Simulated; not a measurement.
**CH₆BN: geometry relaxation (part 1 of 2)**

CH₆BN, computed with RKS PBE-D4/def2-SVP.

The input holds or restrains some coordinates. It belongs to a series of runs on one base structure; here: pulled along the bonds that form and break, towards end B. Figures and captions count atoms from 1; the log counts them from 0 in places.

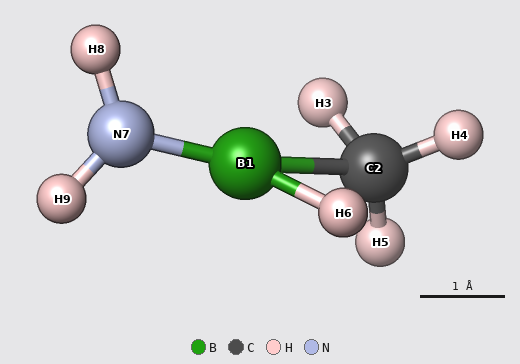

Figure 1. The input geometry (ball-and-stick view, seen at a tilt; atoms are numbered from 1 in the order of the input).

## The input
```yaml
crystal:
  periodic: [false, false, false]
  atoms:
    - { symbol: B, position_ang: [0.0, 0.0, 0.0] }
    - { symbol: C, position_ang: [1.0599, 0.0, 1.4549] }
    - { symbol: H, position_ang: [0.0603, -0.3092, 1.8254] }
    - { symbol: H, position_ang: [1.8275, -0.7111, 1.8254] }
    - { symbol: H, position_ang: [1.2919, 1.0203, 1.8254] }
    - { symbol: H, position_ang: [1.3894, 0.0, -0.0408] }
    - { symbol: "N", position_ang: [-1.3423, 0.0, -0.775] }
    - { symbol: H, position_ang: [-2.0112, -0.8164, -0.6764] }
    - { symbol: H, position_ang: [-1.5914, 0.8164, -1.4036] }
basis:
  gaussian: { orbitals: def2-SVP }
hamiltonian:
  xc: pbe
  dispersion: d4
relax:
  f_tol: 0.15
  max_steps: 25
  restrain:
    - { distance: [1, 5], at: 1.11, k: 30.0 }
    - { distance: [0, 1], at: 2.8, k: 30.0 }
    - { distance: [0, 5], at: 2.39, k: 30.0 }
output:
  orbitals: {}
```

Machine: 1 thread of AMD EPYC (Zen 5), 32 GiB of memory available, shared host.

Run as:
```bash
dft run input.yaml --threads 1 --pin off --max-ram 2048MiB --backend cpu --events-out ev --progress --plain --runs-dir out
```

## Output
```
The last accepted step is kept in [file] (removed where the run ends without a failure and the disk answers)
Engine: dft, x86_64-unknown-linux-gnu
Functional definition: PBE
  parameter kappa = 0.804
  parameter beta = 0.06672455060314922
  exchange = pbe_x(kappa = kappa, mu = beta*pi^2/3)
  correlation = pbe_c(beta = beta)
832 factors; their error is unknown
mean field evaluation 1: about -3276.4658 eV, gradient 7.2e1 eV
mean field evaluation 2: about -3242.0715 eV, gradient 1.3e2 eV
mean field evaluation 4: about -3288.3682 eV, gradient 1.1e1 eV
mean field evaluation 8: about -3288.6723 eV, gradient 1.0e-1 eV
mean field evaluation 16: about -3288.6347 eV, gradient 2.8e-4 eV
mean field -3288.63465238 eV, -120.8550943585 hartree, gradient 1.5e-5 eV, S^2 0.000000; 1 other end points of the search recorded, 0 dependent functions left out
the calculation of the forces begins
reference -3288.63468667 eV, -120.8550956186 hartree; 12, 12 occupied and 60, 60 virtual orbitals, 832 factors
relax step   1: F+E_penalty+E_count = -3288.73582835 eV  Δ(F+E_penalty+E_count) = +0.000e0 eV  max|allowed force component| = 4.022e0 eV/Å  E_restraint = 32.66476053 eV  max|allowed force component, restraints' pulls added| = 4.462e1 eV/Å  Δτ_max = 0.0000 Å  (47 SCF iters, accepted)
  distance C 1 - H 5 = 1.5316 Å
  distance B 0 - C 1 = 1.8000 Å
  distance B 0 - H 5 = 1.3900 Å
these checks for a lower state are left out or cut short: starts, cluster_reference, orbital_swaps, neighbouring_geometries, increment
832 factors; their error is unknown
mean field evaluation 32: about -3287.5572 eV, gradient 1.8e-5 eV
mean field -3287.55715950 eV, -120.8154972254 hartree, gradient 1.8e-5 eV, S^2 0.000000; 0 other end points of the search recorded, 0 dependent functions left out
[... from here on the field's lines of each further geometry are left out, up to the last ...]
relax step   2: F+E_penalty+E_count = -3287.67876891 eV  Δ(F+E_penalty+E_count) = +1.057e0 eV  max|allowed force component| = 6.190e0 eV/Å  E_restraint = 18.96905206 eV  max|allowed force component, restraints' pulls added| = 2.955e1 eV/Å  Δτ_max = 0.1950 Å  (38 SCF iters, accepted)
relax step   3: F+E_penalty+E_count = -3287.58600967 eV  Δ(F+E_penalty+E_count) = +9.276e-2 eV  max|allowed force component| = 9.887e0 eV/Å  E_restraint = 8.40883528 eV  max|allowed force component, restraints' pulls added| = 1.676e1 eV/Å  Δτ_max = 0.1949 Å  (46 SCF iters, accepted)
relax step   4: F+E_penalty+E_count = -3288.17472900 eV  Δ(F+E_penalty+E_count) = -5.887e-1 eV  max|allowed force component| = 1.462e1 eV/Å  E_restraint = 1.80851273 eV  max|allowed force component, restraints' pulls added| = 1.374e1 eV/Å  Δτ_max = 0.1953 Å  (37 SCF iters, accepted)
relax step   5: F+E_penalty+E_count = -3290.37973965 eV  Δ(F+E_penalty+E_count) = -2.205e0 eV  max|allowed force component| = 3.631e0 eV/Å  E_restraint = 0.09674338 eV  max|allowed force component, restraints' pulls added| = 2.071e0 eV/Å  Δτ_max = 0.1919 Å  (32 SCF iters, accepted)
relax step   6: F+E_penalty+E_count = -3291.23052746 eV  Δ(F+E_penalty+E_count) = -8.508e-1 eV  max|allowed force component| = 1.572e0 eV/Å  E_restraint = 0.09046453 eV  max|allowed force component, restraints' pulls added| = 3.377e0 eV/Å  Δτ_max = 0.1944 Å  (32 SCF iters, accepted)
relax step   7: F+E_penalty+E_count = -3291.37384725 eV  Δ(F+E_penalty+E_count) = -1.433e-1 eV  max|allowed force component| = 2.090e0 eV/Å  E_restraint = 0.04376760 eV  max|allowed force component, restraints' pulls added| = 2.185e0 eV/Å  Δτ_max = 0.1964 Å  (29 SCF iters, accepted)
relax step   8: F+E_penalty+E_count = -3291.54314911 eV  Δ(F+E_penalty+E_count) = -1.693e-1 eV  max|allowed force component| = 1.462e0 eV/Å  E_restraint = 0.01794590 eV  max|allowed force component, restraints' pulls added| = 1.462e0 eV/Å  Δτ_max = 0.1998 Å  (27 SCF iters, accepted)
relax step   9: F+E_penalty+E_count = -3291.74821278 eV  Δ(F+E_penalty+E_count) = -2.051e-1 eV  max|allowed force component| = 6.541e-1 eV/Å  E_restraint = 0.01048291 eV  max|allowed force component, restraints' pulls added| = 3.650e-1 eV/Å  Δτ_max = 0.1998 Å  (32 SCF iters, accepted)
relax step  10: F+E_penalty+E_count = -3291.78710421 eV  Δ(F+E_penalty+E_count) = -3.889e-2 eV  max|allowed force component| = 6.080e-1 eV/Å  E_restraint = 0.01029613 eV  max|allowed force component, restraints' pulls added| = 2.890e-1 eV/Å  Δτ_max = 0.1355 Å  (28 SCF iters, accepted)
relax step  11: F+E_penalty+E_count = -3291.82857794 eV  Δ(F+E_penalty+E_count) = -4.147e-2 eV  max|allowed force component| = 6.679e-1 eV/Å  E_restraint = 0.01598789 eV  max|allowed force component, restraints' pulls added| = 3.856e-1 eV/Å  Δτ_max = 0.1963 Å  (29 SCF iters, accepted)
relax step  12: F+E_penalty+E_count = -3291.85791417 eV  Δ(F+E_penalty+E_count) = -2.934e-2 eV  max|allowed force component| = 4.410e-1 eV/Å  E_restraint = 0.00857852 eV  max|allowed force component, restraints' pulls added| = 2.084e-1 eV/Å  Δτ_max = 0.1965 Å  (28 SCF iters, accepted)
relax step  13: F+E_penalty+E_count = -3291.86974830 eV  Δ(F+E_penalty+E_count) = -1.183e-2 eV  max|allowed force component| = 3.965e-1 eV/Å  E_restraint = 0.00521915 eV  max|allowed force component, restraints' pulls added| = 8.410e-2 eV/Å  Δτ_max = 0.1225 Å  (27 SCF iters, accepted)
relax step  14: F+E_penalty+E_count = -3291.87371905 eV  Δ(F+E_penalty+E_count) = -3.971e-3 eV  max|allowed force component| = 5.809e-1 eV/Å  E_restraint = 0.00861317 eV  max|allowed force component, restraints' pulls added| = 5.809e-1 eV/Å  Δτ_max = 0.1949 Å  (27 SCF iters, accepted)
the calculation of the forces begins
reference -3291.77548533 eV, -120.9705178403 hartree; 12, 12 occupied and 60, 60 virtual orbitals, 832 factors
relax step  15: F+E_penalty+E_count = -3291.88444292 eV  Δ(F+E_penalty+E_count) = -1.072e-2 eV  max|allowed force component| = 3.148e-1 eV/Å  E_restraint = 0.00246454 eV  max|allowed force component, restraints' pulls added| = 1.198e-1 eV/Å  Δτ_max = 0.1198 Å  (27 SCF iters, accepted)
  distance C 1 - H 5 = 1.1083 Å
  distance B 0 - C 1 = 2.8127 Å
  distance B 0 - H 5 = 2.3901 Å
```

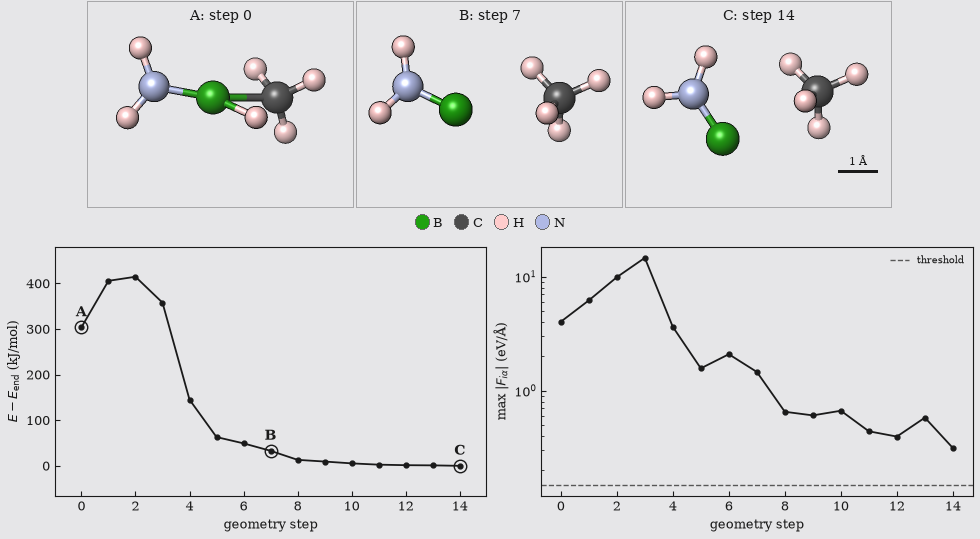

Figure 2. Frames of the restrained relaxation (ball-and-stick view, seen at a tilt) above the curves, on which the letters mark them (the first geometry is step 0 here and step 1 in the log).

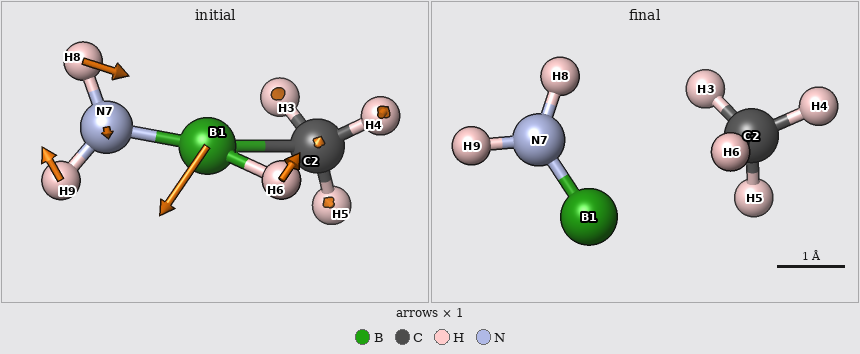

Figure 3. Before (left) and after (right) the restrained relaxation, at one scale (ball-and-stick view, seen at a tilt). The orange arrows give the displacements, at true length. The energy falls by 303.8 kJ/mol in 14 geometry steps. Largest force component: 4 eV/Å at the start, 0.31 eV/Å at the end. The atom that moves furthest after the best rigid fit is B1 (1.30 Å). By element the largest moves are B 1.30 Å, H 0.76 Å, C 0.20 Å, N 0.20 Å. Among the contacts that change: B1–C2 1.800 → 2.813 Å, B1–H6 1.390 → 2.390 Å, C2–H6 1.532 → 1.108 Å, B1–N7 1.550 → 1.390 Å. New bonds form: C2–H6 (1.53 → 1.11 Å). Bonds break: B1–C2 (1.80 → 2.81 Å). Among the angles that change: B1–N7–H8 120.0° → 128.2°, H8–N7–H9 120.0° → 114.2°, B1–N7–H9 120.0° → 117.6°. (Atoms are counted from 1 in the order of the input.)

```
832 factors; their error is unknown
mean field -3291.77545329 eV, -120.9705166629 hartree, gradient 1.1e-5 eV, S^2 0.000000; 1 other end points of the search recorded, 0 dependent functions left out
the calculation of the forces begins
reference -3291.77548533 eV, -120.9705178403 hartree; 12, 12 occupied and 60, 60 virtual orbitals, 832 factors
Total energy: -3291.88447496 eV, -120.9745231355 hartree
Atom 0 at    -0.210892     1.013138    -0.757343 Å, force    -0.179910     0.176624    -0.314814 eV/Å
Atom 1 at     1.110543    -0.142004     1.440554 Å, force     0.285231    -0.045731     0.289560 eV/Å
Atom 2 at     0.072884    -0.459525     1.652013 Å, force     0.014143    -0.048497    -0.015107 eV/Å
Atom 3 at     1.805588    -0.689973     2.107968 Å, force    -0.029434    -0.067456     0.025279 eV/Å
Atom 4 at     1.204697     0.941453     1.636256 Å, force    -0.019476     0.001955    -0.034743 eV/Å
Atom 5 at     1.396520    -0.335254     0.387392 Å, force    -0.072927    -0.011715     0.053463 eV/Å
Atom 6 at    -1.270700     0.113996    -0.775866 Å, force    -0.016439     0.027245    -0.041949 eV/Å
Atom 7 at    -1.399996    -0.722458    -0.201874 Å, force     0.021885    -0.040112     0.032184 eV/Å
Atom 8 at    -2.024543     0.280626    -1.453799 Å, force    -0.003073     0.007689     0.006128 eV/Å
Dipole moment:    -0.550686    -0.576608     0.082958 e Å
```

## Trajectory as extended XYZ (Å, eV, eV/Å), 12 of the 15 frames kept, from step=1 to step=15
```
9
Properties=species:S:1:pos:R:3:forces:R:3 step=1 energy=-3288.73583
B     0.0000    0.0000    0.0000    3.0272   0.8017  -2.8690
C     1.0599    0.0000    1.4549   -4.0218  -1.4400   2.9142
H     0.0603   -0.3092    1.8254    0.4045  -0.0364   2.4143
H     1.8275   -0.7111    1.8254   -0.2683  -0.1839  -0.6822
H     1.2919    1.0203    1.8254   -0.1596   0.0330  -0.7700
H     1.3894    0.0000   -0.0408   -2.1154   1.3902  -3.9177
N    -1.3423    0.0000   -0.7750    2.3023  -0.5053   2.2869
H    -2.0112   -0.8164   -0.6764    0.2366   1.6363   0.1781
H    -1.5914    0.8164   -1.4036    0.5946  -1.6955   0.4452
9
Properties=species:S:1:pos:R:3:forces:R:3 step=2 energy=-3287.67877
B    -0.1613    0.0053   -0.1093    6.1900   1.3674  -0.2006
C     1.1125   -0.0081    1.4952   -3.8743  -0.8551   0.9641
H     0.0723   -0.3078    1.8413    0.7962   0.0680   0.8692
H     1.8368   -0.7206    1.8268    0.6210  -1.1398   0.3025
H     1.2949    1.0238    1.8226    0.1851   0.2318  -0.7363
H     1.4972    0.0114    0.0193   -3.1152   1.3516  -1.9336
N    -1.3634   -0.0021   -0.7813   -0.1048  -0.6888   0.8707
H    -2.0150   -0.8082   -0.6751   -0.7275   0.9345  -0.0839
H    -1.5899    0.8063   -1.4043    0.0295  -1.2697  -0.0520
```

Timing: the PBE-D4/def2-SVP relaxation behind this (9 atoms in its input) took 9.6 s on one thread of AMD EPYC 9R45 (Zen 5). The machine was shared, so the time is rough. The program was a development build.
